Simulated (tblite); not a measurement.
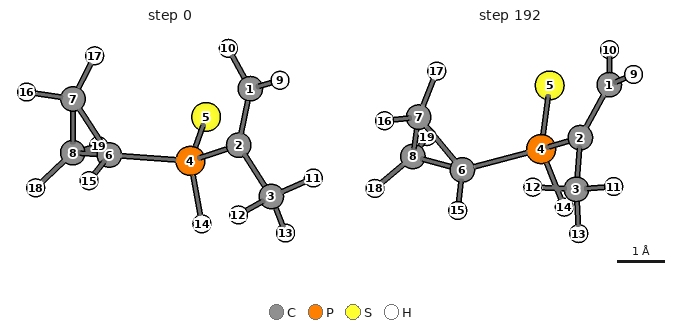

The structure of C6H11PS before (left) and after (right) a relaxation, at one scale.

A ball-and-stick model, seen at a tilt.

These are results of GFN2-xTB geometry optimisation, gas phase (tblite 0.8.0), not measurements. 

> Describe what moved and what it gained.

After 192 geometry steps the energy has fallen by 217.6 kJ/mol. H12 moves most after the best rigid fit: 1.16 Å. Largest moves by element: H 1.16 Å, C 0.79 Å, S 0.73 Å, P 0.46 Å. Some distances before and after: P4–S5 1.705 → 1.927 Å, C2–P4 1.760 → 1.826 Å, C7–H16 1.140 → 1.080 Å, C6–H15 1.124 → 1.083 Å. Among the angles between lasting bonds that change: C1–C2–C3 113.6° → 125.5°, C2–P4–C6 115.5° → 104.7°, S5–P4–C6 107.5° → 116.0°. Among other motions, torsion angles change about C2–P4 by about 45°.

Time and hardware: the GFN2-xTB geometry optimisation behind this (19 atoms in its input) took 1.6 s (wall time) on one thread of Intel Xeon Platinum 8581C, with a peak memory of 0.18 GiB. The host was shared with other jobs.
